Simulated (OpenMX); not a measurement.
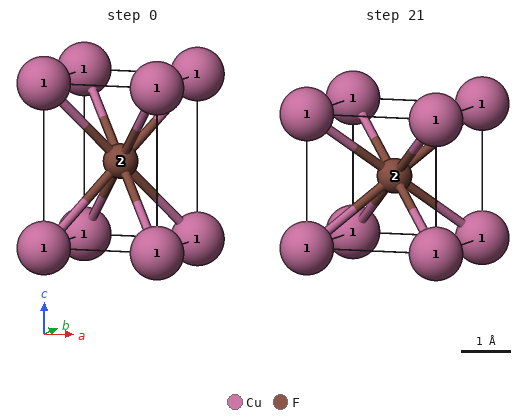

The structure of crystalline CuF (a generated structure, set up in P4/mmm) before (left) and after (right) a relaxation, at one scale.

Style: ball-and-stick. Shown: the cell of the calculation, slightly off an axis.

The run lets cell and atoms move.

All numbers below come from OpenMX, Kohn-Sham DFT of a periodic cell, PBE, OpenMX 2013 PBE set.

Input
```
System.CurrrentDirectory             ./
System.Name                          CuF
DATA.PATH                            ./DFT_DATA13
level.of.stdout                      1
level.of.fileout                     0
Species.Number                       2
<Definition.of.Atomic.Species
  Cu  Cu6.0H-s2p2d1          Cu_PBE13H
  F   F6.0-s2p2              F_PBE13
Definition.of.Atomic.Species>

Atoms.Number                         2
Atoms.SpeciesAndCoordinates.Unit     Ang
<Atoms.SpeciesAndCoordinates
    1  Cu    0.0000000000    0.0000000000    0.0000000000   9.500  9.500
    2  F     1.2355032750    1.2355032750    1.7082506950   3.500  3.500
Atoms.SpeciesAndCoordinates>

Atoms.UnitVectors.Unit               Ang
<Atoms.UnitVectors
     2.4710065500    0.0000000000    0.0000000000
     0.0000000000    2.4710065500    0.0000000000
     0.0000000000    0.0000000000    3.4165013900
Atoms.UnitVectors>

scf.XcType                           GGA-PBE
scf.SpinPolarization                 off
scf.ElectronicTemperature            580.226
scf.energycutoff                     500.0
scf.maxIter                          100
scf.EigenvalueSolver                 band
scf.Kgrid                            7 7 5
scf.Mixing.Type                      rmm-diisk
scf.Init.Mixing.Weight               0.05
scf.Min.Mixing.Weight                0.001
scf.Max.Mixing.Weight                0.3
scf.Mixing.History                   25
scf.Mixing.StartPulay                8
scf.criterion                        1.0e-8
MD.Type                              RFC5
MD.maxIter                           30
MD.Opt.criterion                     3.0e-4
MD.Opt.DIIS.History                  5
MD.Opt.StartDIIS                     5
MD.Opt.EveryDIIS                     200
```

Run as
```bash
openmx CuF.dat -nt 1 > CuF.std
```

Describe what moved and what it gained.

Answer. After 21 geometry steps the energy has fallen by 163 meV per atom. The largest force component goes from 0.059 to 0.012 eV/Å. Pressure: 5.32 GPa at the start and 0.10 GPa at the end. No atom moves by more than 0.005 Å relative to the cell. The drawn cell changes as follows: a = b 2.471 → 2.821 Å (+14.2 %), c 3.417 → 2.779 Å (−18.7 %); the volume changes by +6.0 %. Near-neighbour distances that change, for instance: Cu1–Cu1 2.471 → 2.821 Å, Cu1–F2 2.444 → 2.429 Å. The space group stays P4/mmm (No. 123).

The PBE cell relaxation behind this (2 atoms in its input) took 20 min (wall time) on one thread of Intel Xeon Platinum 8259CL (Skylake/Cascade Lake). The host was shared with other jobs.
